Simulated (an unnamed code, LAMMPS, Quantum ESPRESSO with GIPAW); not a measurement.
# 29Si and 27Al NMR of a model of aluminosilicate glass, part 2 of 3

LAMMPS, the unnamed code and Quantum ESPRESSO with GIPAW; PBE.

So far: Melt and quench; DFT relaxation.

## 2. DFT relaxation (continued)

Level of this step: DFT, PBE, plane waves, PAW, scalar-relativistic, relaxation; PAW set soft_1 (unnamed code).

Relaxation path:

| step | energy less that of the first step (eV) | largest force component (eV/Å) | pressure (GPa) | volume (Å³) |
| --- | --- | --- | --- | --- |
| 1 | 0.0000 | 2.4360 | 7.58 | 474.94 |
| 2 | -1.9268 | 1.2042 | 3.93 | 480.32 |
| 3 | -2.9093 | 0.7316 | -0.42 | 487.30 |
| 4 | -3.1814 | 0.3123 | -0.35 | 487.77 |
| 5 | -3.3480 | 0.2623 | -0.10 | 486.81 |
| 6 | -3.4250 | 0.2942 | -0.08 | 487.11 |
| 7 | -3.4121 | 0.6632 | 0.01 | 488.00 |
| 8 | -3.4668 | 0.1050 | 0.03 | 486.82 |
| 9 | -3.4722 | 0.1102 | -0.03 | 486.98 |
| 10 | -3.4707 | 0.0629 | 0.03 | 486.59 |
| 11 | -3.4728 | 0.0308 | 0.00 | 487.07 |
| 12* | -3.5148 | 0.0312 | 0.15 | 487.07 |

Relaxation steps marked * repeat the geometry before them on a plane-wave basis chosen anew for their cell, so energy and pressure can jump there. Relaxation steps 7, 10 were tried and not accepted.

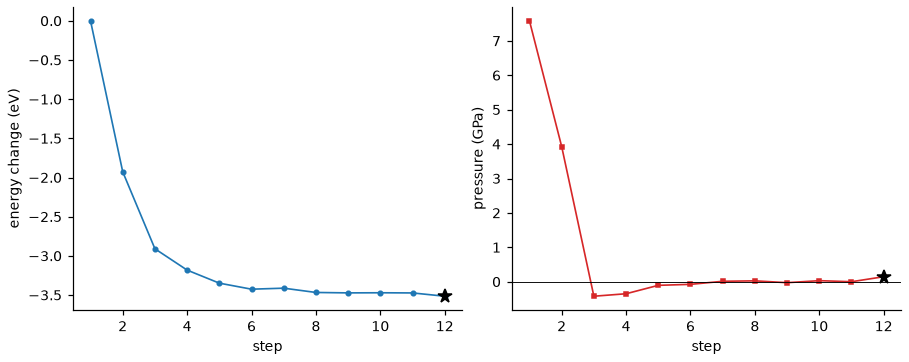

Energy and pressure along the relaxation. Stars mark steps on a basis chosen anew.

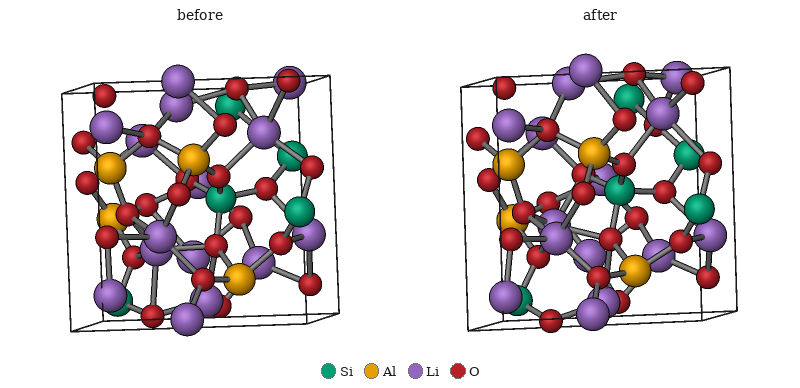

The structure before and after the relaxation, drawn at the same scale. Bonds to atoms that aren't drawn are left out.

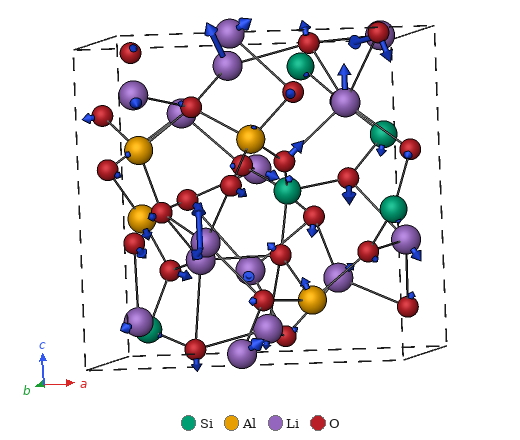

Displacements in the relaxation, exaggerated, measured against the changing cell; the longest in the cell stands for 0.79 Å. Bonds to atoms that aren't drawn are left out. Some periodic images of atoms are drawn too.

```
     cell as run  before  after  change
           a (Å)   7.802  7.727  -1.0 %
           b (Å)   7.802  7.892  +1.1 %
           c (Å)   7.802  7.991  +2.4 %
           α (°)   90.00  89.56  -0.5 %
           β (°)   90.00  88.87  -1.3 %
           γ (°)   90.00  91.21  +1.3 %
volume (Å³/atom)   10.32  10.59  +2.6 %
```

The atoms that moved most (Å, as changes of fractional coordinates times the final cell):

```csv
atom,dx,dy,dz,length
Li13,0.044,0.347,0.712,0.793
Li16,-0.299,0.593,-0.066,0.667
Li21,-0.269,-0.299,0.504,0.645
Li10,-0.002,-0.011,0.406,0.406
O37,0.121,-0.007,-0.334,0.355
Li15,0.187,-0.220,0.126,0.315
O36,0.020,0.135,-0.282,0.313
O25,0.214,-0.009,0.214,0.303
```

## 3. Electric field gradients

Nuclei with spin above ½ feel the field gradient, which sets the width and offset of their lines. It is a ground-state property, so one SCF run gives it.

This step: DFT, PBE, plane waves, PAW, scalar-relativistic, field gradients; PAW set soft_1, on the relaxed atoms.

input.yaml reads:

```yaml
crystal:
  lattice:
    - [7.72643639, -0.08273401, 0.07746654]
    - [-0.08273401, 7.89130332, 0.03111319]
    - [0.07746654, 0.03111319, 7.99030735]
  atoms:
    - { symbol: Si, position: [0.86554237, 0.09241158, 0.42784307] }
    - { symbol: Si, position: [0.70375559, 0.91300419, 0.91780953] }
[... 38 atom lines left out ...]
    - { symbol: O, position: [0.72457317, 0.93765234, 0.4301558] }
    - { symbol: O, position: [0.92712228, 0.15466394, 0.6154328] }
    - { symbol: O, position: [0.27234797, 0.75649528, 0.28288961] }
    - { symbol: O, position: [0.28916445, 0.56400755, 0.01088754] }
    - { symbol: O, position: [0.54212484, -0.0104345, 0.80440967] }
    - { symbol: O, position: [0.79004838, 0.7546006, 0.8027398] }
  symmetry: { detect: false }
kpoints:
  mp_grid: { grid: [2, 2, 2] }
scf:
  occupations: { method: fixed }
hamiltonian:
  xc: pbe
  pseudopotentials: { kind: paw, frozen_core: stored, paw: { folder: soft_1 } }
output:
  forces: true
  stress: true
  efg: { quadrupole_moments_barn: { Al: 0.1466, Li: -0.0401, O: -0.02558 } }
  write_density: true
  write_potential: true
  elf: true
  volumetric_format: npy
```

Started as:

```sh
> dft run input.yaml --threads 4 --pin off --max-ram 14336MiB --backend cpu --events-out ev --progress --plain --runs-dir out
```

Numbers of over 12 decimals in the logs are rounded to 6 here.

What it wrote:

```text
[... set-up, SCF cycles and energies left out ...]
--- PAW observables at the nuclei: V_zz in 10²¹ V/m², potentials from the cell's mean, atoms counted from 1 ---
  atom   1  Si V_zz =    +2.180661   η = 0.8576   by run symmetry: not_imposed
            electrostatic potential = -1355.416467 V   contact ρ = none
  atom   2  Si V_zz =    -4.167798   η = 0.7252   by run symmetry: not_imposed
            electrostatic potential = -1355.193749 V   contact ρ = none
  atom   3  Si V_zz =    +1.562473   η = 0.7991   by run symmetry: not_imposed
            electrostatic potential = -1354.205434 V   contact ρ = none
  atom   4  Si V_zz =    +2.449484   η = 0.4540   by run symmetry: not_imposed
            electrostatic potential = -1356.017269 V   contact ρ = none
  atom   5  Si V_zz =    +2.557854   η = 0.6421   by run symmetry: not_imposed
            electrostatic potential = -1355.069697 V   contact ρ = none
  atom   6  Al V_zz =    +0.712938   η = 0.8582   by run symmetry: not_imposed   C_q = +2.5272 MHz
            electrostatic potential = -1226.083113 V   contact ρ = none
  atom   7  Al V_zz =    -2.135109   η = 0.2430   by run symmetry: not_imposed   C_q = -7.5685 MHz
            electrostatic potential = -1226.605138 V   contact ρ = none
  atom   8  Al V_zz =    +2.934291   η = 0.1998   by run symmetry: not_imposed   C_q = +10.4014 MHz
            electrostatic potential = -1227.227928 V   contact ρ = none
  atom   9  Al V_zz =    +1.815870   η = 0.3433   by run symmetry: not_imposed   C_q = +6.4368 MHz
            electrostatic potential = -1226.004945 V   contact ρ = none
  atom  10  Li V_zz =    +0.361426   η = 0.4214   by run symmetry: not_imposed   C_q = -0.3504 MHz
            electrostatic potential = -167.932364 V   contact ρ = none
  atom  11  Li V_zz =    -0.352953   η = 0.6779   by run symmetry: not_imposed   C_q = +0.3422 MHz
            electrostatic potential = -167.394634 V   contact ρ = none
  atom  12  Li V_zz =    -0.195507   η = 0.9832   by run symmetry: not_imposed   C_q = +0.1896 MHz
            electrostatic potential = -167.500257 V   contact ρ = none
  atom  13  Li V_zz =    -0.305619   η = 0.1575   by run symmetry: not_imposed   C_q = +0.2963 MHz
            electrostatic potential = -168.847044 V   contact ρ = none
  atom  14  Li V_zz =    +0.265356   η = 0.5882   by run symmetry: not_imposed   C_q = -0.2573 MHz
            electrostatic potential = -168.273120 V   contact ρ = none
  atom  15  Li V_zz =    -0.337549   η = 0.8330   by run symmetry: not_imposed   C_q = +0.3273 MHz
            electrostatic potential = -168.172240 V   contact ρ = none
  atom  16  Li V_zz =    -0.352122   η = 0.7234   by run symmetry: not_imposed   C_q = +0.3414 MHz
            electrostatic potential = -168.400441 V   contact ρ = none
  atom  17  Li V_zz =    +0.340722   η = 0.7608   by run symmetry: not_imposed   C_q = -0.3304 MHz
            electrostatic potential = -167.663788 V   contact ρ = none
  atom  18  Li V_zz =    -0.442390   η = 0.2891   by run symmetry: not_imposed   C_q = +0.4289 MHz
            electrostatic potential = -168.296784 V   contact ρ = none
  atom  19  Li V_zz =    +0.269762   η = 0.2296   by run symmetry: not_imposed   C_q = -0.2616 MHz
            electrostatic potential = -168.626975 V   contact ρ = none
  atom  20  Li V_zz =    +0.215054   η = 0.4841   by run symmetry: not_imposed   C_q = -0.2085 MHz
            electrostatic potential = -168.069419 V   contact ρ = none
  atom  21  Li V_zz =    +0.205541   η = 0.5658   by run symmetry: not_imposed   C_q = -0.1993 MHz
            electrostatic potential = -167.933780 V   contact ρ = none
  atom  22  Li V_zz =    -0.288858   η = 0.4040   by run symmetry: not_imposed   C_q = +0.2801 MHz
            electrostatic potential = -168.023176 V   contact ρ = none
  atom  23  Li V_zz =    +0.415375   η = 0.4513   by run symmetry: not_imposed   C_q = -0.4028 MHz
            electrostatic potential = -168.045024 V   contact ρ = none
  atom  24  O  V_zz =    +3.475868   η = 0.6230   by run symmetry: not_imposed   C_q = -2.1499 MHz
            electrostatic potential = -619.696940 V   contact ρ = none
  atom  25  O  V_zz =    +7.664212   η = 0.4717   by run symmetry: not_imposed   C_q = -4.7405 MHz
[...]
atom  26  O  V_zz =    +6.568177   η = 0.5296   by run symmetry: not_imposed   C_q = -4.0626 MHz
[...]
atom  27  O  V_zz =    +3.129752   η = 0.6081   by run symmetry: not_imposed   C_q = -1.9358 MHz
[...]
atom  28  O  V_zz =    +5.969857   η = 0.2859   by run symmetry: not_imposed   C_q = -3.6925 MHz
[...]
atom  29  O  V_zz =    +4.887430   η = 0.6901   by run symmetry: not_imposed   C_q = -3.0230 MHz
[...]
atom  30  O  V_zz =    +1.345191   η = 0.5494   by run symmetry: not_imposed   C_q = -0.8320 MHz
[...]
atom  31  O  V_zz =    +4.304205   η = 0.0456   by run symmetry: not_imposed   C_q = -2.6622 MHz
[...]
atom  32  O  V_zz =    +6.128949   η = 0.5424   by run symmetry: not_imposed   C_q = -3.7909 MHz
[...]
atom  33  O  V_zz =    +5.074214   η = 0.3053   by run symmetry: not_imposed   C_q = -3.1385 MHz
[...]
atom  34  O  V_zz =    +2.623983   η = 0.9143   by run symmetry: not_imposed   C_q = -1.6230 MHz
[...]
atom  35  O  V_zz =    +7.380886   η = 0.2940   by run symmetry: not_imposed   C_q = -4.5652 MHz
[...]
atom  36  O  V_zz =    +8.344433   η = 0.6075   by run symmetry: not_imposed   C_q = -5.1612 MHz
[...]
atom  37  O  V_zz =    +5.354738   η = 0.2302   by run symmetry: not_imposed   C_q = -3.3120 MHz
[...]
atom  38  O  V_zz =    +5.294688   η = 0.1629   by run symmetry: not_imposed   C_q = -3.2749 MHz
[...]
atom  39  O  V_zz =    +5.171286   η = 0.1800   by run symmetry: not_imposed   C_q = -3.1986 MHz
            electrostatic potential = -620.303172 V   contact ρ = none
  atom  40  O  V_zz =    +5.054020   η = 0.2447   by run symmetry: not_imposed   C_q = -3.1260 MHz
            electrostatic potential = -620.352845 V   contact ρ = none
  atom  41  O  V_zz =    +5.485455   η = 0.1204   by run symmetry: not_imposed   C_q = -3.3929 MHz
            electrostatic potential = -620.281836 V   contact ρ = none
  atom  42  O  V_zz =    +7.008771   η = 0.2083   by run symmetry: not_imposed   C_q = -4.3351 MHz
            electrostatic potential = -619.672774 V   contact ρ = none
  atom  43  O  V_zz =    +6.036315   η = 0.1923   by run symmetry: not_imposed   C_q = -3.7336 MHz
            electrostatic potential = -619.601586 V   contact ρ = none
  atom  44  O  V_zz =    +4.996917   η = 0.1797   by run symmetry: not_imposed   C_q = -3.0907 MHz
            electrostatic potential = -620.516654 V   contact ρ = none
  atom  45  O  V_zz =    +7.442268   η = 0.1632   by run symmetry: not_imposed   C_q = -4.6032 MHz
            electrostatic potential = -619.056900 V   contact ρ = none
  atom  46  O  V_zz =   +10.090498   η = 0.1427   by run symmetry: not_imposed   C_q = -6.2412 MHz
            electrostatic potential = -618.560417 V   contact ρ = none
--- Band table (eV; the first three rows and the last of 8) ---
[...]
```

It took 16 s on 4 threads of Arm Neoverse V2, shared host; peak memory 1.9 GiB.

The largest coupling is 10.4 MHz, on Al8 (Al[4]).

## 4. The SCF step for GIPAW

The magnetic response is built on the occupied wave functions of its own program, converged tightly since errors pass straight into the currents. One k-point at (¼, ¼, ¼) stands for the zone, which converges faster than Γ at the same cost.

A patched development version of Quantum ESPRESSO. The PAW files were made with ld1.x from the pslibrary 1.0.0 recipes, with GIPAW reconstruction switched on.

scf.in reads:

```
&control
  calculation = 'scf'
  prefix = 'x'
  outdir = './tmp/'
  pseudo_dir = './'
/
&system
  ibrav = 0
  nat = 46
  ntyp = 4
  ecutwfc = 50
  ecutrho = 330
  nbnd = 106
  nosym = .true.
/
&electrons
  conv_thr = 1.0d-09
  mixing_beta = 0.7
  electron_maxstep = 100
/
ATOMIC_SPECIES
  Si 28.085 Si.pbe-n-kjpaw_psl.1.0.0-gipaw.UPF
  Al 26.982 Al.pbe-n-kjpaw_psl.1.0.0-gipaw.UPF
  Li 6.940 Li.pbe-sl-kjpaw_psl.1.0.0-gipaw.UPF
  O 15.999 O.pbe-n-kjpaw_psl.1.0.0-gipaw.UPF
CELL_PARAMETERS angstrom
  7.72643639 -0.08273401 0.07746654
  -0.08273401 7.89130332 0.03111319
  0.07746654 0.03111319 7.99030735
ATOMIC_POSITIONS crystal
  Si 0.86554237 0.09241158 0.42784307
  Si 0.70375559 0.91300419 0.91780953
  Si 0.91373189 0.65193486 0.67046656
  Si 0.16902472 0.70288372 0.10551167
  Si 0.58783815 0.48880816 0.53103251
  Al 0.18671740 0.88541569 0.44087140
  Al 0.09061959 0.31555331 0.65089396
  Al 0.61538539 0.30214846 0.19219614
  Al 0.43023489 0.13887832 0.67572690
  Li 0.74689836 0.26102801 0.83082497
  Li 0.29010539 0.65302325 0.78475994
  Li 0.04747523 -0.00957842 0.80079418
  Li 0.31310954 0.55438959 0.40246489
  Li 0.96329273 0.45020321 0.32984066
  Li 0.38204056 -0.01122418 1.01194747
  Li 0.85457633 0.53721086 0.98525422
  Li 0.78774157 0.76100010 0.26607117
  Li 0.26849716 0.20753621 0.33619473
  Li 0.52190993 0.60390598 0.07843073
  Li 0.52254285 0.96176306 0.28532417
  Li 0.36199181 0.34084501 0.97415625
  Li 0.56551629 0.84429748 0.59279425
  Li 0.01853597 0.03060651 0.09922284
  O 0.24593908 0.21741877 0.78248070
  O 0.58210942 0.30604749 0.63051175
  O 0.80647331 0.24698829 0.30340045
  O 0.43726153 0.16226851 0.16661633
  O 0.53987273 0.46818493 0.33257584
  O 0.04753262 0.02397845 0.33413912
  O 0.65223323 0.40842528 1.00306501
  O 0.36083183 0.01109727 0.50938211
  O -0.01151902 0.48569253 0.76826666
  O 0.61961061 0.82695553 0.08610124
  O 0.15948870 0.38388847 0.45443387
  O 0.07436567 0.77581109 0.60729581
  O 0.79148916 0.57488571 0.51976759
  O 0.84807781 0.05919429 0.94442102
  O 0.45633982 0.62584065 0.60828230
  O 0.97534700 0.63374501 0.16478162
  O 0.16624070 0.87342360 0.98561814
  O 0.72457317 0.93765234 0.43015580
  O 0.92712228 0.15466394 0.61543280
  O 0.27234797 0.75649528 0.28288961
  O 0.28916445 0.56400755 0.01088754
  O 0.54212484 -0.01043450 0.80440967
  O 0.79004838 0.75460060 0.80273980
K_POINTS crystal
  1
  0.25 0.25 0.25 1
```

Started as:

```sh
> mpirun -np 4 pw.x -in scf.in > scf.out
```

What it wrote:

```text
bravais-lattice index     =            0
     lattice parameter (alat)  =      14.6024  a.u.
     unit-cell volume          =    3286.9269 (a.u.)^3
     number of atoms/cell      =           46
     number of atomic types    =            4
     number of electrons       =       212.00
     number of Kohn-Sham states=          106
     kinetic-energy cutoff     =      50.0000  Ry
     charge density cutoff     =     330.0000  Ry
     scf convergence threshold =      1.0E-09
     mixing beta               =       0.7000
     number of iterations used =            8  plain     mixing
     Exchange-correlation= SLA-PW-PBX-PBC
                           (   1   4   3   4   0   0   0)
[...]
Si                4.00    28.08500     Si( 1.00)
     Al                3.00    26.98200     Al( 1.00)
     Li                3.00     6.94000     Li( 1.00)
     O                 6.00    15.99900     O ( 1.00)

     No symmetry found
[...]
number of k points=     1
[...]
Dense  grid:   332763 G-vectors     FFT dimensions: (  90,  90,  90)

     Smooth grid:   156975 G-vectors     FFT dimensions: (  72,  72,  72)

     Check: negative core charge=   -0.000003

     Initial potential from superposition of free atoms

     starting charge     211.9235, renormalised to     212.0000
     Starting wfcs are  198 randomized atomic wfcs

     Self-consistent Calculation

     iteration #  1     ecut=    50.00 Ry     beta= 0.70
     Davidson diagonalization with overlap
     ethr =  1.00E-02,  avg # of iterations =  2.0

     total energy              =   -1558.38755561 Ry
     estimated scf accuracy    <      11.78877199 Ry

     iteration #  2     ecut=    50.00 Ry     beta= 0.70
     Davidson diagonalization with overlap
     ethr =  5.56E-03,  avg # of iterations =  7.0

     total energy              =   -1564.67084990 Ry
     estimated scf accuracy    <       6.46622280 Ry

     iteration #  3     ecut=    50.00 Ry     beta= 0.70
     Davidson diagonalization with overlap
     ethr =  3.05E-03,  avg # of iterations =  2.0

     total energy              =   -1564.40794300 Ry
     estimated scf accuracy    <       1.38735866 Ry

     iteration #  4     ecut=    50.00 Ry     beta= 0.70
     Davidson diagonalization with overlap
     ethr =  6.54E-04,  avg # of iterations =  6.0

     total energy              =   -1565.73714463 Ry
     estimated scf accuracy    <       0.92199151 Ry

     iteration #  5     ecut=    50.00 Ry     beta= 0.70
     Davidson diagonalization with overlap
     ethr =  4.35E-04,  avg # of iterations =  1.0

     total energy              =   -1565.41057669 Ry
     estimated scf accuracy    <       0.51550626 Ry

     iteration #  6     ecut=    50.00 Ry     beta= 0.70
     Davidson diagonalization with overlap
     ethr =  2.43E-04,  avg # of iterations =  9.0

     total energy              =   -1565.70112787 Ry
     estimated scf accuracy    <       0.60325781 Ry

[...]
total energy              =   -1565.74305377 Ry
[...]
iteration # 30     ecut=    50.00 Ry     beta= 0.70
     Davidson diagonalization with overlap
     ethr =  1.48E-12,  avg # of iterations =  2.0

     total energy              =   -1565.74305377 Ry
     estimated scf accuracy    <          1.5E-09 Ry

     iteration # 31     ecut=    50.00 Ry     beta= 0.70
     Davidson diagonalization with overlap
     ethr =  6.85E-13,  avg # of iterations = 11.0

     total energy              =   -1565.74305377 Ry
     estimated scf accuracy    <          1.2E-09 Ry

     iteration # 32     ecut=    50.00 Ry     beta= 0.70
     Davidson diagonalization with overlap
     ethr =  5.47E-13,  avg # of iterations =  2.0

     End of self-consistent calculation
     [one-electron energies left out]

!    total energy              =   -1565.74305377 Ry
     total all-electron energy =     -8520.522021 Ry
     estimated scf accuracy    <          7.1E-10 Ry

     The total energy is the sum of the following terms:
     one-electron contribution =    -443.98703914 Ry
     hartree contribution      =     318.75945197 Ry
     xc contribution           =    -268.28668637 Ry
     ewald contribution        =    -636.57118241 Ry
     one-center paw contrib.   =    -535.65759782 Ry

     convergence has been achieved in  32 iterations
[...]
JOB DONE.
```

[end of part 2 of 3]

[Banner, clock, file and message-heading lines were taken out of the pw.x and gipaw.x logs.]

[Logs are printed without paths, hosts, clocks, repeated set-up lines and the standing remarks that a program may print on its own settings, such as how far it seeks lower states.]

[Hosts, paths, dates, database ids (printed as entryN), source tags and the programs' standing remarks are cut or masked in the printed files.]

[Where a shifted k mesh is named, it is that of the shielding runs; field gradients and relaxations by the unnamed code can have run on the unshifted mesh.]

[This study's Quantum ESPRESSO runs used a patched development version (8.0dev).]
